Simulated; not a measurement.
## Nudged elastic band of CH6B2ClFSi (part 1 of 2)

System: CH6B2ClFSi.
Method: RKS PBE-D4/STO-3G.

It belongs to a series of runs on one base structure; here: band between the two ends. Figures and captions count atoms from 1; the log counts them from 0 in places.

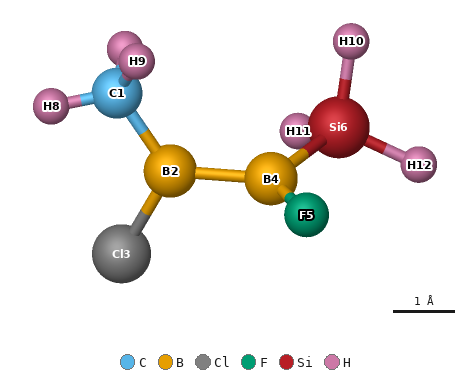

Figure 1. The input geometry (ball-and-stick view, seen at a tilt; atoms are numbered from 1 in the order of the input). Bond lengths as drawn: B–B 1.67 Å, B–C 1.58 Å, B–Cl 1.81 Å, B–F 1.33 Å, B–Si 2.01 Å, C–H 1.11 Å and H–Si 1.46 Å.

Summary

| quantity | value |
| --- | --- |
| outcome | converged |
| highest image above the start | 0.004 eV |
| highest image above the end | 0.003 eV |
| hardware | 1 thread of an Arm (aarch64) CPU, shared host |
| wall time | 8.2 min |
| peak memory | 0.1 GiB |

Remarks

Whether the highest image is a saddle point, and of what order, was not checked.

Input file
```yaml
crystal:
  periodic: [false, false, false]
  atoms:
    - { symbol: C, position_ang: [0.900463, -1.795404, -0.073465] }
    - { symbol: B, position_ang: [0.025265, -0.752952, -0.874918] }
    - { symbol: Cl, position_ang: [-1.376366, -1.400979, -1.81596] }
    - { symbol: B, position_ang: [0.138313, 0.912544, -0.75809] }
    - { symbol: F, position_ang: [0.770786, 1.691531, -1.629308] }
    - { symbol: Si, position_ang: [-0.760437, 1.713935, 0.846161] }
    - { symbol: H, position_ang: [0.497251, -1.872509, 0.959565] }
    - { symbol: H, position_ang: [0.87584, -2.812487, -0.505102] }
    - { symbol: H, position_ang: [1.953573, -1.472198, 0.026236] }
    - { symbol: H, position_ang: [0.164866, 1.708137, 1.973643] }
    - { symbol: H, position_ang: [-1.922617, 0.934245, 1.246451] }
    - { symbol: H, position_ang: [-1.189837, 3.091137, 0.638688] }
basis:
  gaussian: { orbitals: STO-3G }
hamiltonian:
  xc: pbe
  dispersion: d4
neb:
  order_check: false
  images: 5
  f_tol: 0.05
  max_iterations: 60
  final_atoms:
    - { symbol: C, position_ang: [1.10506884, -1.67984291, -0.0798962] }
    - { symbol: B, position_ang: [-0.02561, -0.83605417, -0.79060373] }
    - { symbol: Cl, position_ang: [-1.46814987, -1.7461194, -1.39409891] }
    - { symbol: B, position_ang: [-0.11904237, 0.8334002, -0.84363642] }
    - { symbol: F, position_ang: [0.24159305, 1.57887152, -1.88314632] }
    - { symbol: Si, position_ang: [-0.82238311, 1.70380689, 0.82161349] }
    - { symbol: H, position_ang: [0.80740682, -1.85665918, 0.9762081] }
    - { symbol: H, position_ang: [1.24432373, -2.67702748, -0.53747253] }
    - { symbol: H, position_ang: [2.07868733, -1.15756943, -0.0554637] }
    - { symbol: H, position_ang: [-1.70715059, 0.81221596, 1.55686277] }
    - { symbol: H, position_ang: [-1.54650243, 2.94007875, 0.55577578] }
    - { symbol: H, position_ang: [0.28885861, 2.02989924, 1.70775867] }
  initial_path:
    images:
      - { positions_ang: [[0.900463, -1.795404, -0.073465], [0.025265, -0.752952, -0.874918], [-1.376366, -1.400979, -1.81596], [0.138313, 0.912544, -0.75809], [0.770786, 1.691531, -1.629308], [-0.760437, 1.713935, 0.846161], [0.497251, -1.872509, 0.959565], [0.87584, -2.812487, -0.505102], [1.953573, -1.472198, 0.026236], [0.164866, 1.708137, 1.973643], [-1.922617, 0.934245, 1.246451], [-1.189837, 3.091137, 0.638688]] }
      - { positions_ang: [[0.87509489, -1.73656374, 0.00157104], [0.04160404, -0.76534897, -0.93193745], [-0.93627773, -1.45367554, -2.12006614], [-0.07109307, 0.85894301, -0.78069475], [0.12028348, 1.59990274, -1.73035536], [-0.66978314, 1.67880666, 0.87342563], [0.35224066, -1.82575409, 0.96083903], [0.97102431, -2.723767, -0.41274663], [1.84910865, -1.30810086, 0.20761444], [0.16276058, 1.3641329, 1.943748], [-1.91062978, 1.24284969, 1.29785205], [-0.7072329, 3.01357521, 0.72465113]] }
      - { positions_ang: [[0.84972678, -1.67772349, 0.07660709], [0.05794309, -0.77774594, -0.9889569], [-0.49618945, -1.50637208, -2.42417227], [-0.28049915, 0.80534201, -0.80329951], [-0.53021903, 1.50827447, -1.83140272], [-0.57912928, 1.64367832, 0.90069026], [0.20723031, -1.77899918, 0.96211306], [1.06620861, -2.63504701, -0.32039126], [1.74464431, -1.14400371, 0.38899288], [0.16065516, 1.02012881, 1.913853], [-1.89864256, 1.55145439, 1.34925309], [-0.2246288, 2.93601341, 0.81061427]] }
      - { positions_ang: [[0.82435868, -1.61888323, 0.15164313], [0.07428213, -0.79014291, -1.04597635], [-0.05610118, -1.55906861, -2.72827841], [-0.48990522, 0.75174102, -0.82590426], [-1.18072155, 1.41664621, -1.93245007], [-0.48847542, 1.60854998, 0.92795489], [0.06221997, -1.73224427, 0.96338709], [1.16139292, -2.54632701, -0.22803589], [1.64017996, -0.97990657, 0.57037132], [0.15854974, 0.67612471, 1.883958], [-1.88665534, 1.86005908, 1.40065414], [0.2579753, 2.85845162, 0.8965774]] }
      - { positions_ang: [[0.91792873, -1.63920313, 0.07446335], [0.04098475, -0.80544666, -0.96085214], [-0.52678407, -1.62141888, -2.28355191], [-0.36628427, 0.77896075, -0.83181498], [-0.70661668, 1.47072131, -1.91601549], [-0.59977798, 1.64030228, 0.89250776], [0.31061558, -1.77371591, 0.96766076], [1.18903652, -2.58989383, -0.33118143], [1.78634908, -1.03912752, 0.36175965], [-0.46335037, 0.72148846, 1.77492626], [-1.77327104, 2.22006563, 1.11902802], [0.26826974, 2.58226749, 1.16697116]] }
      - { positions_ang: [[1.01149879, -1.65952302, -0.00271642], [0.00768738, -0.82075042, -0.87572793], [-0.99746697, -1.68376914, -1.83882541], [-0.24266332, 0.80618047, -0.8377257], [-0.23251181, 1.52479642, -1.89958091], [-0.71108055, 1.67205459, 0.85706062], [0.5590112, -1.81518754, 0.97193443], [1.21668012, -2.63346066, -0.43432698], [1.93251821, -1.09834848, 0.15314798], [-1.08525048, 0.76685221, 1.66589451], [-1.65988674, 2.58007219, 0.8374019], [0.27856417, 2.30608336, 1.43736492]] }
      - { positions_ang: [[1.10506884, -1.67984291, -0.0798962], [-0.02561, -0.83605417, -0.79060373], [-1.46814987, -1.7461194, -1.39409891], [-0.11904237, 0.8334002, -0.84363642], [0.24159305, 1.57887152, -1.88314632], [-0.82238311, 1.70380689, 0.82161349], [0.80740682, -1.85665918, 0.9762081], [1.24432373, -2.67702748, -0.53747253], [2.07868733, -1.15756943, -0.0554637], [-1.70715059, 0.81221596, 1.55686277], [-1.54650243, 2.94007875, 0.55577578], [0.28885861, 2.02989924, 1.70775867]] }
```

Launched with:
```bash
dft run input.yaml --threads 1 --pin off --max-ram 2048MiB --backend cpu --events-out ev --progress --plain --runs-dir out
```

The program's output
```
Engine: dft, aarch64-unknown-linux-gnu
Functional definition: PBE
  parameter kappa = 0.804
  parameter beta = 0.06672455060314922
  exchange = pbe_x(kappa = kappa, mu = beta*pi^2/3)
  correlation = pbe_c(beta = beta)
613 factors; integrals over basis functions are off by at most 3.0e-5 eV
mean field evaluation 1: about -25292.6615 eV, gradient 1.8e1 eV
mean field evaluation 2: about -25291.7336 eV, gradient 2.4e1 eV
mean field evaluation 4: about -25293.9317 eV, gradient 1.1e0 eV
mean field evaluation 8: about -25293.8264 eV, gradient 3.3e-2 eV
mean field -25293.82642793 eV, -929.5309764553 hartree, gradient 2.2e-5 eV, S^2 0.000000; 0 other end points of the search recorded, 0 dependent functions left out
the calculation of the forces begins
reference -25293.82645244 eV, -929.5309773558 hartree; 31, 31 occupied and 13, 13 virtual orbitals, 613 factors
613 factors; integrals over basis functions are off by at most 3.2e-5 eV
mean field evaluation 16: about -25292.6607 eV, gradient 1.8e1 eV
mean field -25293.82590604 eV, -929.5309572759 hartree, gradient 2.2e-5 eV, S^2 0.000000; 0 other end points of the search recorded, 0 dependent functions left out
[... from here on the field's lines of each further geometry are left out, up to the last ...]
NEB iter   1: max|band force component| = 6.545e0 eV/Å  barrier→ = 1.9182 eV  barrier← = 1.9172 eV  Δτ_max = 0.2000 Å  (158 SCF iters)
NEB iter   2: max|band force component| = 2.199e0 eV/Å  barrier→ = 0.3728 eV  barrier← = 0.3718 eV  Δτ_max = 0.2000 Å  (144 SCF iters)
NEB iter   3: max|band force component| = 4.463e0 eV/Å  barrier→ = 0.6678 eV  barrier← = 0.6668 eV  Δτ_max = 0.1003 Å  (141 SCF iters)
NEB iter   4: max|band force component| = 5.803e-1 eV/Å  barrier→ = 0.1886 eV  barrier← = 0.1877 eV  Δτ_max = 0.0427 Å  (123 SCF iters)
NEB iter   5: max|band force component| = 1.549e-1 eV/Å  barrier→ = 0.1778 eV  barrier← = 0.1768 eV  CI = image 3  Δτ_max = 0.0735 Å  (126 SCF iters)
NEB iter   6: max|band force component| = 7.732e-2 eV/Å  barrier→ = 0.1765 eV  barrier← = 0.1755 eV  CI = image 3  Δτ_max = 0.1596 Å  (126 SCF iters)
NEB iter   7: max|band force component| = 1.672e-1 eV/Å  barrier→ = 0.1754 eV  barrier← = 0.1744 eV  CI = image 3  Δτ_max = 0.0799 Å  (123 SCF iters)
NEB iter   8: max|band force component| = 1.444e-1 eV/Å  barrier→ = 0.1734 eV  barrier← = 0.1724 eV  CI = image 3  Δτ_max = 0.0798 Å  (121 SCF iters)
NEB iter   9: max|band force component| = 7.851e-2 eV/Å  barrier→ = 0.1689 eV  barrier← = 0.1679 eV  CI = image 3  Δτ_max = 0.0798 Å  (121 SCF iters)
NEB iter  10: max|band force component| = 1.627e-1 eV/Å  barrier→ = 0.1635 eV  barrier← = 0.1625 eV  CI = image 3  Δτ_max = 0.0399 Å  (124 SCF iters)
NEB iter  11: max|band force component| = 1.595e-1 eV/Å  barrier→ = 0.1604 eV  barrier← = 0.1594 eV  CI = image 3  Δτ_max = 0.0199 Å  (125 SCF iters)
NEB iter  12: max|band force component| = 5.942e-2 eV/Å  barrier→ = 0.1587 eV  barrier← = 0.1577 eV  CI = image 3  Δτ_max = 0.0399 Å  (125 SCF iters)
NEB iter  13: max|band force component| = 5.792e-2 eV/Å  barrier→ = 0.1553 eV  barrier← = 0.1543 eV  CI = image 3  Δτ_max = 0.0399 Å  (125 SCF iters)
NEB iter  14: max|band force component| = 5.942e-2 eV/Å  barrier→ = 0.1516 eV  barrier← = 0.1506 eV  CI = image 3  Δτ_max = 0.0399 Å  (125 SCF iters)
NEB iter  15: max|band force component| = 5.985e-2 eV/Å  barrier→ = 0.1477 eV  barrier← = 0.1467 eV  CI = image 3  Δτ_max = 0.0399 Å  (125 SCF iters)
NEB iter  16: max|band force component| = 6.155e-2 eV/Å  barrier→ = 0.1436 eV  barrier← = 0.1426 eV  CI = image 3  Δτ_max = 0.0399 Å  (125 SCF iters)
NEB iter  17: max|band force component| = 6.176e-2 eV/Å  barrier→ = 0.1393 eV  barrier← = 0.1383 eV  CI = image 3  Δτ_max = 0.0399 Å  (125 SCF iters)
NEB iter  18: max|band force component| = 6.116e-2 eV/Å  barrier→ = 0.1348 eV  barrier← = 0.1338 eV  CI = image 3  Δτ_max = 0.0399 Å  (126 SCF iters)
NEB iter  19: max|band force component| = 6.358e-2 eV/Å  barrier→ = 0.1302 eV  barrier← = 0.1292 eV  CI = image 3  Δτ_max = 0.0399 Å  (125 SCF iters)
NEB iter  20: max|band force component| = 7.653e-2 eV/Å  barrier→ = 0.1254 eV  barrier← = 0.1245 eV  CI = image 3  Δτ_max = 0.0199 Å  (126 SCF iters)
NEB iter  21: max|band force component| = 6.459e-2 eV/Å  barrier→ = 0.1230 eV  barrier← = 0.1220 eV  CI = image 3  Δτ_max = 0.0399 Å  (122 SCF iters)
NEB iter  22: max|band force component| = 6.733e-2 eV/Å  barrier→ = 0.1181 eV  barrier← = 0.1171 eV  CI = image 3  Δτ_max = 0.0798 Å  (126 SCF iters)
NEB iter  23: max|band force component| = 7.184e-2 eV/Å  barrier→ = 0.1078 eV  barrier← = 0.1068 eV  CI = image 3  Δτ_max = 0.1596 Å  (123 SCF iters)
NEB iter  24: max|band force component| = 9.901e-2 eV/Å  barrier→ = 0.0864 eV  barrier← = 0.0854 eV  CI = image 3  Δτ_max = 0.1598 Å  (125 SCF iters)
NEB iter  25: max|band force component| = 1.430e-1 eV/Å  barrier→ = 0.0655 eV  barrier← = 0.0645 eV  CI = image 3  Δτ_max = 0.0798 Å  (125 SCF iters)
NEB iter  26: max|band force component| = 2.012e-1 eV/Å  barrier→ = 0.0552 eV  barrier← = 0.0542 eV  CI = image 3  Δτ_max = 0.0400 Å  (124 SCF iters)
NEB iter  27: max|band force component| = 1.277e-1 eV/Å  barrier→ = 0.0501 eV  barrier← = 0.0491 eV  CI = image 3  Δτ_max = 0.0798 Å  (121 SCF iters)
NEB iter  28: max|band force component| = 1.239e-1 eV/Å  barrier→ = 0.0409 eV  barrier← = 0.0399 eV  CI = image 3  Δτ_max = 0.0798 Å  (119 SCF iters)
NEB iter  29: max|band force component| = 1.118e-1 eV/Å  barrier→ = 0.0318 eV  barrier← = 0.0308 eV  CI = image 3  Δτ_max = 0.0796 Å  (118 SCF iters)
NEB iter  30: max|band force component| = 1.829e-1 eV/Å  barrier→ = 0.0265 eV  barrier← = 0.0256 eV  CI = image 3  Δτ_max = 0.0399 Å  (113 SCF iters)
NEB iter  31: max|band force component| = 1.118e-1 eV/Å  barrier→ = 0.0226 eV  barrier← = 0.0217 eV  CI = image 3  Δτ_max = 0.0798 Å  (115 SCF iters)
NEB iter  32: max|band force component| = 8.000e-2 eV/Å  barrier→ = 0.0156 eV  barrier← = 0.0146 eV  CI = image 3  Δτ_max = 0.1585 Å  (119 SCF iters)
NEB iter  33: max|band force component| = 1.004e-1 eV/Å  barrier→ = 0.0187 eV  barrier← = 0.0178 eV  CI = image 3  Δτ_max = 0.1598 Å  (111 SCF iters)
NEB iter  34: max|band force component| = 1.377e-1 eV/Å  barrier→ = 0.0112 eV  barrier← = 0.0103 eV  CI = image 2  Δτ_max = 0.0798 Å  (125 SCF iters)
NEB iter  35: max|band force component| = 1.758e-1 eV/Å  barrier→ = 0.0104 eV  barrier← = 0.0095 eV  CI = image 2  Δτ_max = 0.0399 Å  (123 SCF iters)
NEB iter  36: max|band force component| = 1.791e-1 eV/Å  barrier→ = 0.0087 eV  barrier← = 0.0077 eV  CI = image 4  Δτ_max = 0.0199 Å  (125 SCF iters)
NEB iter  37: max|band force component| = 1.030e-1 eV/Å  barrier→ = 0.0081 eV  barrier← = 0.0071 eV  CI = image 4  Δτ_max = 0.0399 Å  (122 SCF iters)
NEB iter  38: max|band force component| = 7.153e-2 eV/Å  barrier→ = 0.0069 eV  barrier← = 0.0059 eV  CI = image 4  Δτ_max = 0.0798 Å  (120 SCF iters)
```
